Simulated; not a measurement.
System: Am⁷⁶⁺ (Z = 95, 19 electrons), configuration [Ar] 3d1 (high spin). The calculation used the in-house radial solver at this level: scalar-relativistic Kohn-Sham, r2SCAN, spin-polarised, spherical densities, finite nucleus.

```
Z 95
configuration [Ar] 3d1 4s0 4p0
relativity scalar-relativistic
functional r2scan,r2scan
spin polarised
nucleus finite rms 5.9048 fm
c 137.035999084
```

Wanted: the number of electrons inside radius r (solid) and the radial density 4πr²ρ (dashed).

The count levels off at 19 electrons. Half of them lie within 0.0720 bohr, 90 % within 0.173 bohr and 99 % within 0.248 bohr. The radial density has minima at 0.0167 and 0.0852 bohr, where the count stands at 1.8 and 10.5; these part the shells that the density resolves.

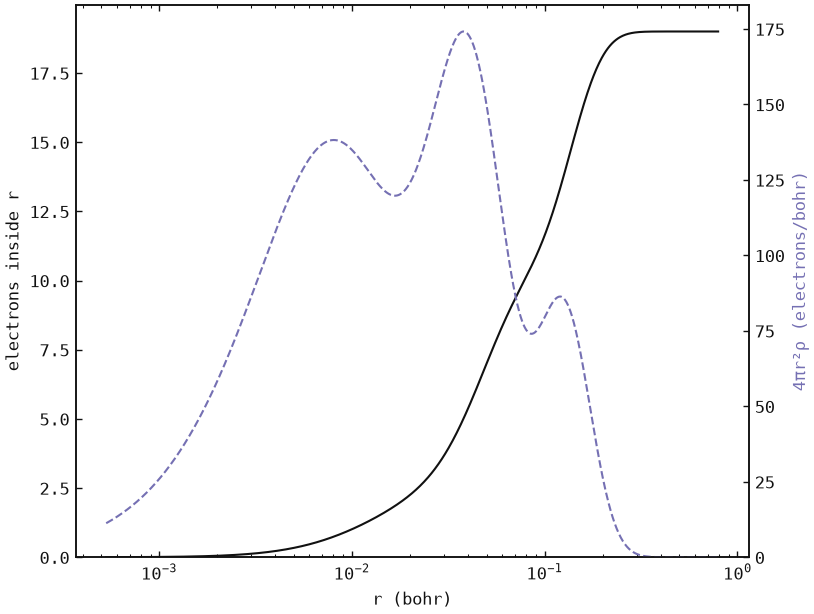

The run behind this took 0.14 s on one thread (processor not recorded).
